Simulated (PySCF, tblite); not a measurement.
# C3H8B2O2: geometry, infrared bands and NMR shifts

Wanted: the infrared bands and NMR shifts of C3H8B2O2 (`BOB(C=C)OC`), by calculation.

Computed with tblite 0.8.0 and PySCF 2.14.0, with density-fitted response routines of our own, on a single molecule in the gas phase. Atoms count from 0, in the outputs and in this text.

## 1. The molecule as given

15 atoms, charge 0, multiplicity 1; geometry from: force field or distance geometry start.

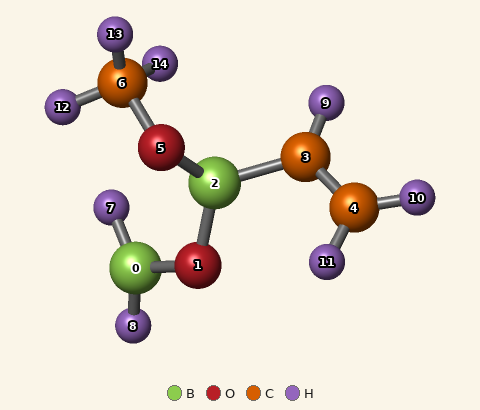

As it starts; boron green, oxygen red, carbon orange, hydrogen purple, atoms numbered; sticks join atoms by distance.

## 2. Geometry optimisation with GFN2-xTB

What the job is given:

```
{"job": {"kind": "relax", "xc": "GFN2-xTB", "basis": "xTB"}, "charge": 0, "multiplicity": 1}
B     -1.792600    -1.576100     0.103100
O     -0.482500    -1.315900     0.655800
B      0.082700    -0.103000     0.089800
C      1.578300    -0.165900    -0.398100
C      2.454700    -0.718100     0.465800
O     -0.336900     1.160900     0.696900
C     -1.012400     1.877200    -0.303700
H     -2.202800    -0.913500    -0.792700
H     -2.184800    -2.691300     0.139800
H      1.865300     0.203400    -1.359600
H      3.496000    -0.829300     0.261800
H      2.056300    -1.074300     1.427600
H     -2.091600     1.694200    -0.097700
H     -0.764400     2.963800    -0.154600
H     -0.669800     1.495900    -1.273000
```

The run is started by

```
OMP_NUM_THREADS=1 python probes_run.py task.json out
```

The driver reads the jobs from task.json and runs them one after another.

Standard output:

```text
step      E/eV     max force
  0    -574.38186    3.976
  1    -574.92550    2.395
  2    -575.19260    2.959
  3    -575.31759    0.797
  4    -575.36943    0.551
  5    -575.41418    0.495
  6    -575.43912    0.579
  7    -575.46595    0.402
  8    -575.48834    0.444
  9    -575.51995    0.544
 10    -575.56099    0.793
 11    -575.61406    0.813
 12    -575.65844    0.392
 13    -575.68431    0.400
 14    -575.70833    0.414
 15    -575.73641    0.518
 16    -575.76020    0.404
 17    -575.77759    0.336
 18    -575.79342    0.308
 19    -575.80803    0.309
 20    -575.82300    0.314
 21    -575.83991    0.285
 22    -575.85709    0.346
 23    -575.87569    0.402
 24    -575.90218    0.514
 25    -575.93828    0.553
 26    -575.96998    0.669
 27    -575.99615    0.391
 28    -576.01949    0.334
 29    -576.04428    0.437
 30    -576.06327    0.456
 31    -576.08641    0.353
 32    -576.09871    0.329
 33    -576.11287    0.327
 34    -576.13083    0.395
 35    -576.16632    0.410
 36    -576.18544    0.344
 37    -576.20845    0.376
 38    -576.23809    0.536
 39    -576.27490    0.568
 40    -576.30735    0.575
 41    -576.32503    0.742
 42    -576.35834    0.414
 43    -576.38008    0.345
 44    -576.40591    0.325
 45    -576.41768    0.272
 46    -576.42699    0.264
 47    -576.43245    0.192
 48    -576.43632    0.169
 49    -576.43912    0.098
 50    -576.44114    0.148
 51    -576.44251    0.099
 52    -576.44363    0.094
 53    -576.44532    0.081
 54    -576.44663    0.087
 55    -576.44813    0.085
 56    -576.44926    0.084
 57    -576.45041    0.071
 58    -576.45148    0.083
 59    -576.45248    0.109
 60    -576.45346    0.115
 61    -576.45458    0.094
 62    -576.45582    0.078
 63    -576.45697    0.096
 64    -576.45795    0.091
 65    -576.45896    0.080
 66    -576.46015    0.091
 67    -576.46134    0.098
 68    -576.46225    0.079
 69    -576.46290    0.073
 70    -576.46344    0.067
 71    -576.46394    0.053
 72    -576.46431    0.050
 73    -576.46460    0.052
 74    -576.46495    0.053
 75    -576.46549    0.055
 76    -576.46628    0.060
 77    -576.46732    0.079
 78    -576.46864    0.096
 79    -576.47012    0.104
 80    -576.47171    0.100
 81    -576.47363    0.137
 82    -576.47593    0.135
 83    -576.47796    0.201
 84    -576.48081    0.127
 85    -576.48368    0.172
 86    -576.48791    0.129
 87    -576.48941    0.116
 88    -576.49070    0.088
 89    -576.49131    0.062
 90    -576.49178    0.126
 91    -576.49232    0.059
 92    -576.49282    0.067
 93    -576.49329    0.065
 94    -576.49413    0.083
 95    -576.49577    0.109
 96    -576.49765    0.134
 97    -576.50066    0.143
 98    -576.50445    0.109
 99    -576.50782    0.210
100    -576.47228    1.053
101    -576.51315    0.257
102    -576.51439    0.177
103    -576.51793    0.127
104    -576.51915    0.468
105    -576.52382    0.180
106    -576.52716    0.140
107    -576.53423    0.174
108    -576.53661    0.098
109    -576.53871    0.143
110    -576.53975    0.198
111    -576.54101    0.088
112    -576.54191    0.074
113    -576.54235    0.071
114    -576.54255    0.035
115    -576.54269    0.031
116    -576.54279    0.018
117    -576.54284    0.013
118    -576.54286    0.010
```

Along the way: (not every step is listed)

| step | energy from step 0 (eV) | largest force (eV/Å) |
| --- | --- | --- |
| 0 | 0.0000 | 3.9757 |
| 1 | -0.5436 | 2.3952 |
| 2 | -0.8107 | 2.9591 |
| 3 | -0.9357 | 0.7968 |
| 4 | -0.9876 | 0.5506 |
| 5 | -1.0323 | 0.4947 |
| 6 | -1.0573 | 0.5788 |
| 7 | -1.0841 | 0.4019 |
| 8 | -1.1065 | 0.4437 |
| 18 | -1.4116 | 0.3077 |
| 28 | -1.6376 | 0.3341 |
| 38 | -1.8562 | 0.5364 |
| 48 | -2.0545 | 0.1694 |
| 58 | -2.0696 | 0.0831 |
| 68 | -2.0804 | 0.0791 |
| 78 | -2.0868 | 0.0960 |
| 88 | -2.1088 | 0.0881 |
| 98 | -2.1226 | 0.1085 |
| 108 | -2.1548 | 0.0976 |
| 113 | -2.1605 | 0.0707 |
| 114 | -2.1607 | 0.0348 |
| 115 | -2.1608 | 0.0314 |
| 116 | -2.1609 | 0.0175 |
| 117 | -2.1610 | 0.0128 |
| 118 | -2.1610 | 0.0099 |

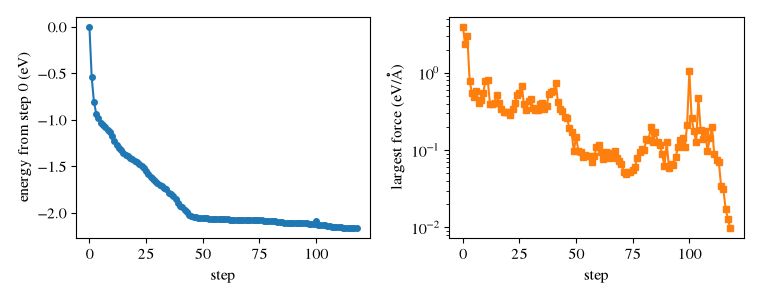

Energy and largest force along the relaxation.

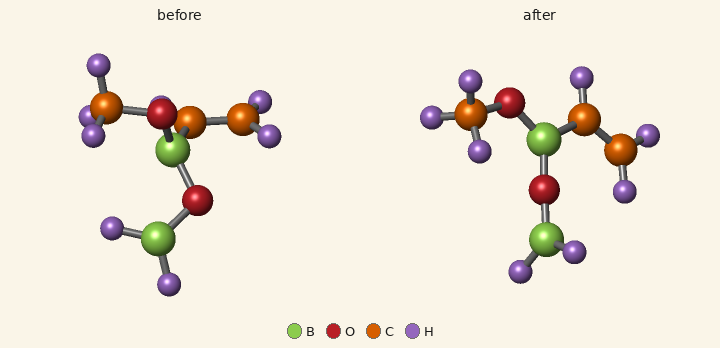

Before and after, at one scale.

Distances of close pairs at the start and the end, largest changes first:

| bond | before (Å) | after (Å) | change (Å) |
| --- | --- | --- | --- |
| B0–O1 | 1.446 | 1.298 | -0.148 |
| O1–B2 | 1.453 | 1.328 | -0.125 |
| B2–O5 | 1.464 | 1.360 | -0.104 |
| C6–H13 | 1.124 | 1.092 | -0.033 |
| C3–C4 | 1.349 | 1.326 | -0.022 |
| C4–H11 | 1.100 | 1.079 | -0.021 |
| C6–H12 | 1.114 | 1.093 | -0.021 |
| C3–H9 | 1.069 | 1.082 | +0.013 |

The next job starts from the end point, and lists it.

## 3. Vibrational analysis with GFN2-xTB

What the job is given:

```
{"job": {"kind": "ir", "xc": "GFN2-xTB", "basis": "xTB"}, "charge": 0, "multiplicity": 1}
B     -1.487223    -1.591757     0.235309
O     -0.615921    -0.644408     0.068251
B      0.320127     0.284366    -0.086109
C      1.850915    -0.085773     0.006831
C      2.306980    -1.306879     0.252367
O      0.021964     1.589556    -0.325315
C     -1.291975     2.081155    -0.444967
H     -1.872189    -2.206577    -0.699611
H     -1.896153    -1.827191     1.320594
H      2.561510     0.717362    -0.139841
H      3.359129    -1.538392     0.311234
H      1.630788    -2.134272     0.404833
H     -2.026852     1.391298    -0.021414
H     -1.343041     3.036720     0.080790
H     -1.522473     2.242784    -1.501829
```

Standard output:

```text
mode    cm-1     km/mol
  1      21.8      0.28
  2      65.7      0.46
  3      74.1      0.58
  4      89.0      0.17
  5     157.6      1.59
  6     167.9      4.46
  7     280.4      4.41
  8     297.2      0.05
  9     387.1      7.00
 10     391.9      4.52
 11     543.3      7.10
 12     645.5     59.03
 13     667.8     12.09
 14     889.0    113.65
 15     924.8     11.21
 16     956.2     63.19
 17     986.9     39.37
 18    1019.2     29.92
 19    1042.5     18.33
 20    1113.3     80.09
 21    1131.7      9.73
 22    1150.7     65.77
 23    1207.3    314.69
 24    1252.4     14.42
 25    1282.2    100.08
 26    1408.7      2.59
 27    1413.3      5.32
 28    1473.3      3.40
 29    1477.6      6.34
 30    1550.8    504.59
 31    1670.1     21.80
 32    2507.1    220.23
 33    2508.6    189.92
 34    2946.1     37.15
 35    2955.0     33.89
 36    2977.5     31.08
 37    3057.3     29.75
 38    3077.4     26.49
 39    3098.0     65.25
```

Which atoms move in the most intense modes:

| cm⁻¹ | km/mol | atoms |
| --- | --- | --- |
| 889 | 113.7 | H7 36 %, H8 36 %, B0 26 % |
| 1113 | 80.1 | B2 31 %, H8 11 %, H7 10 %, H12 10 % |
| 1151 | 65.8 | H12 23 %, H13 22 %, C6 17 %, B2 14 % |
| 1207 | 314.7 | O5 31 %, B2 26 % |
| 1282 | 100.1 | H9 48 %, B2 14 % |
| 1551 | 504.6 | O1 56 %, B0 29 %, B2 13 % |
| 2507 | 220.2 | H8 72 %, H7 18 %, B0 10 % |
| 2509 | 189.9 | H7 75 %, H8 21 % |

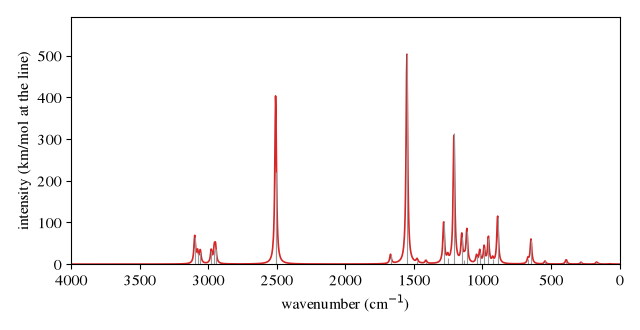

The infrared spectrum from these modes, unscaled. Lines are broadened to a width of 14 cm⁻¹ (Lorentzian).

## 4. Shielding tensors: PBE0/pcSseg-1

The job, as its differences from that of step 3:

```diff
@@ -1,2 +1,2 @@
-{"job": {"kind": "ir", "xc": "GFN2-xTB", "basis": "xTB"}, "charge": 0, "multiplicity": 1}
+{"job": {"kind": "nmr", "xc": "PBE0", "basis": "pcSseg-1"}, "charge": 0, "multiplicity": 1}
 B     -1.487223    -1.591757     0.235309
```

Method: GIAO PBE0/pcSseg-1 NMR shielding, non-relativistic, gas phase.

Standard output:

```text
coarse grid: 12568 points
cycle   1  E = -318.7863240128  dE =  8.749e-01  |g| = 7.831e-01  |ddm| = 3.246e+00
cycle   2  E = -318.6553222557  dE =  1.310e-01  |g| = 1.156e+00  |ddm| = 1.300e+00
cycle   3  E = -318.8977794582  dE = -2.425e-01  |g| = 1.045e-01  |ddm| = 8.710e-01
cycle   4  E = -318.8999520574  dE = -2.173e-03  |g| = 3.924e-02  |ddm| = 9.470e-02
cycle   5  E = -318.9002980860  dE = -3.460e-04  |g| = 1.479e-02  |ddm| = 3.594e-02
cycle   6  E = -318.9003499313  dE = -5.185e-05  |g| = 4.207e-03  |ddm| = 1.286e-02
cycle   7  E = -318.9003543261  dE = -4.395e-06  |g| = 4.816e-04  |ddm| = 3.156e-03
final grid: 121432 points
cycle   8  E = -318.9615363962  dE = -4.122e-05  |g| = 1.198e-02  |ddm| = 2.435e-02
cycle   9  E = -318.9615120193  dE =  2.438e-05  |g| = 1.702e-02  |ddm| = 1.530e-02
cycle  10  E = -318.9615638223  dE = -5.180e-05  |g| = 1.373e-03  |ddm| = 9.610e-03
cycle  11  E = -318.9615642693  dE = -4.470e-07  |g| = 2.517e-04  |ddm| = 1.364e-03
cycle  12  E = -318.9615642810  dE = -1.174e-08  |g| = 1.250e-04  |ddm| = 2.489e-04
cycle  13  E = -318.9615642844  dE = -3.421e-09  |g| = 4.420e-05  |ddm| = 1.052e-04
cycle  14  E = -318.9615642849  dE = -5.193e-10  |g| = 5.782e-06  |ddm| = 4.036e-05
converged SCF energy = -318.9615642849

GIAO shielding tensors (ppm)
atom      isotropic    diamagn.    paramagn.     s11        s22        s33       span
  0 B       58.801     196.602    -137.801      9.869     56.309    110.225    100.356
  1 O       80.110     391.718    -311.608    -53.754     72.369    221.714    275.468
  2 B       79.387     198.284    -118.897     62.178     85.232     90.751     28.574
  3 C       44.761     259.085    -214.323    -74.899     37.659    171.524    246.423
  4 C       44.230     255.134    -210.904    -85.451     48.728    169.412    254.863
  5 O      233.398     394.789    -161.391    111.377    244.983    343.834    232.457
  6 C      134.084     244.017    -109.933    104.323    115.191    182.738     78.415
  7 H       26.197      30.908      -4.711     25.687     25.905     27.000      1.312
  8 H       26.195      30.959      -4.764     25.658     25.925     27.003      1.346
  9 H       25.329      31.561      -6.233     22.622     24.605     28.758      6.136
 10 H       25.311      28.444      -3.133     22.459     24.839     28.633      6.174
 11 H       25.617      32.836      -7.220     22.088     24.947     29.816      7.728
 12 H       27.609      29.968      -2.358     23.219     27.460     32.148      8.929
 13 H       27.785      27.777       0.007     23.666     25.908     33.780     10.115
 14 H       27.883      28.265      -0.382     23.941     25.525     34.184     10.243
```

Wall time 13 s (1 thread of AMD EPYC 9B45, shared host); peak memory 0.73 GiB.

The references, computed at this level on geometries of the same kind, shield at (ppm): ¹H TMS 31.72, ¹³C TMS 186.9, ¹⁷O H2O 336.1, ¹¹B BF3·OEt2 100.1. Their shielding less the atom's gives the shift. The references are single molecules in the gas phase, so shifts against H2O, NH3, PH3, H3PO4 or CFCl3 are not on the usual liquid scales and can be off by tens of ppm. Atoms listed in one row are averaged.

| atoms | environment | σ (ppm) | δ (ppm) | δ scaled to CDCl3 |
| --- | --- | --- | --- | --- |
| C4 | terminal =CH2 carbon | 44.2 | 142.7 | 137.4 |
| C3 | alkene CH | 44.8 | 142.2 | 136.8 |
| C6 | methyl carbon bonded to O | 134.1 | 52.8 | 49.7 |
| H10 | hydrogen on a terminal =CH2 carbon | 25.31 | 6.41 | 6.15 |
| H9 | hydrogen on an alkene CH | 25.33 | 6.39 | 6.13 |
| H11 | hydrogen on a terminal =CH2 carbon | 25.62 | 6.10 | 5.86 |
| H7, H8 | hydrogen on a boron bonded to O | 26.20 | 5.52 | – |
| H12, H13, H14 | hydrogen on a methyl carbon bonded to O | 27.76 | 3.96 | 3.84 |
| B0 | boron bonded to O, 2 H | 58.8 | 41.3 | – |
| B2 | boron bonded to C, 2 O | 79.4 | 20.7 | – |
| O1 | oxygen bonded to 2 B | 80.1 | 256.0 | – |
| O5 | oxygen bonded to C, B | 233.4 | 102.7 | – |

The scaled column applies a straight-line fit of computed shieldings to shifts measured in CDCl3 (root-mean-square error 0.16 ppm for H, 1.9 ppm for C).

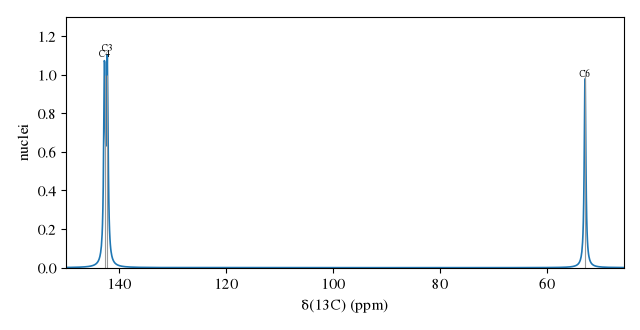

¹³C lines at the computed shifts, without couplings. Lines are broadened to a width of 0.36 ppm (Lorentzian).

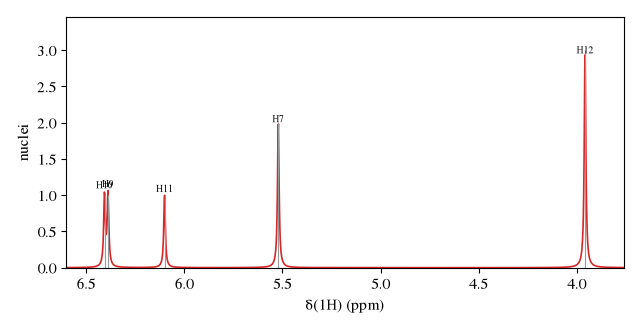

¹H lines at the computed shifts, without couplings. Lines are broadened to a width of 0.01 ppm (Lorentzian).

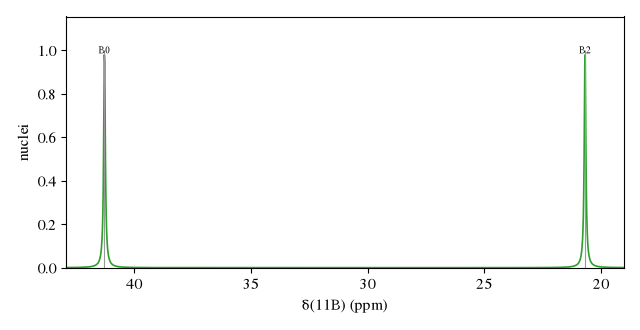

¹¹B lines at the computed shifts, without couplings. Lines are broadened to a width of 0.08 ppm (Lorentzian).

Charges from the same density, by scheme (e):

| atoms | Mulliken | IAO | Hirshfeld | ESP fit |
| --- | --- | --- | --- | --- |
| B0 | 0.24 | 0.17 | 0.18 | 0.36 |
| O1 | -0.37 | -0.35 | -0.16 | -0.21 |
| B2 | 0.64 | 0.48 | 0.25 | 0.54 |
| C3 | -0.41 | -0.29 | -0.13 | -0.35 |
| C4 | -0.16 | -0.26 | -0.08 | -0.33 |
| O5 | -0.50 | -0.39 | -0.17 | -0.40 |
| C6 | -0.03 | -0.20 | -0.03 | -0.08 |

Hirshfeld charges:

B0 0.18; O1 -0.16; B2 0.25; C3 -0.13; C4 -0.08; O5 -0.17; C6 -0.03; H7 -0.07; H8 -0.07; H9 0.04; H10 0.05; H11 0.04; H12 0.04; H13 0.05; H14 0.05

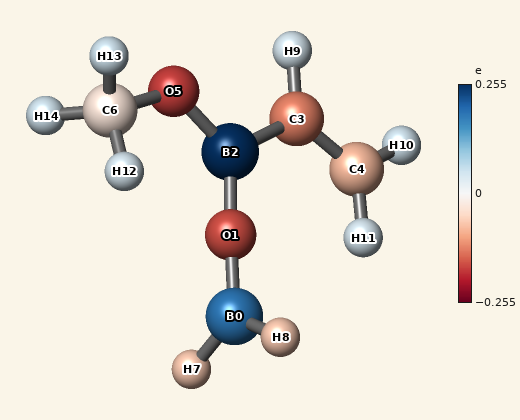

Hirshfeld charges, as colours on the atoms.

Mayer bond orders: B0–O1 1.23, O1–B2 1.03, B2–C3 0.94, C3–C4 1.98, B2–O5 1.21, O5–C6 0.89.

The fields below are evaluated on a grid from the run's orbitals.

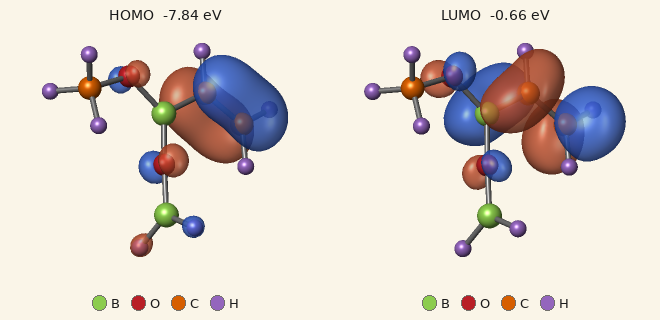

Frontier orbitals at PBE0/pcSseg-1; each surface holds 70 % of the orbital's density, blue and red mark the sign.

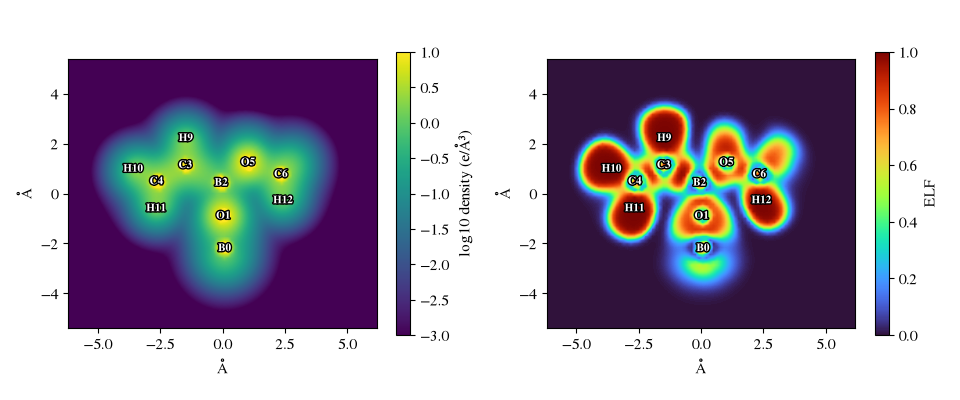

Density (left) and ELF (right) in a plane through or near 11 of the atoms.

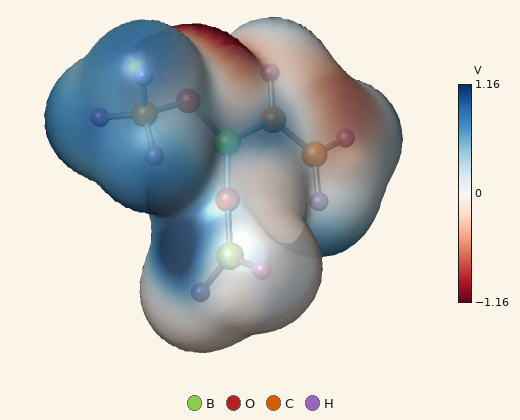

The potential that a unit positive charge feels on the 0.002 e/bohr³ surface, from -1.16 V near O5 to 1.13 V near B0.

## 5. Outcome

| quantity | value |
| --- | --- |
| strongest single infrared mode (GFN2-xTB) | 1551 cm⁻¹, 505 km/mol |
| zero-point energy (GFN2-xTB) | 69.9 kcal/mol |
| ¹³C shifts against TMS (PBE0/pcSseg-1) | 142.7, 142.2, 52.8 ppm |
| ¹H shifts against TMS (PBE0/pcSseg-1, means over atoms taken as alike) | 6.41, 6.39, 6.10, 5.52, 3.96 ppm |
| ¹¹B shifts against BF3·OEt2 (PBE0/pcSseg-1) | 41.3, 20.7 ppm |
| ¹⁷O shifts against H2O (PBE0/pcSseg-1) | 256.0, 102.7 ppm |
| surface potential, least and greatest | -1.16 V and 1.13 V |

What this shows: Relaxing lowered the energy by 2.161 eV in 118 steps; the close pair that moved most is B0–O1, from 1.446 to 1.298 Å. All 39 modes are real, so the xTB geometry is a minimum. The strongest single mode, at 1551 cm⁻¹, moves mainly O1 and B0. GFN2-xTB is a fitted tight-binding method: band positions and strengths are rough. Its intensities can rank the bands wrongly. The most deshielded carbon is C4 (terminal =CH2 carbon), at 142.7 ppm: an sp2 carbon of a C=C bond. At PBE0/pcSseg-1: The largest span, 275 ppm, is at O1, where the paramagnetic term is -312 ppm. By nearest atom (PBE0/pcSseg-1), the HOMO sits on C3, C4 about 35 % each and the LUMO on C4 27 %; C3 21 %.
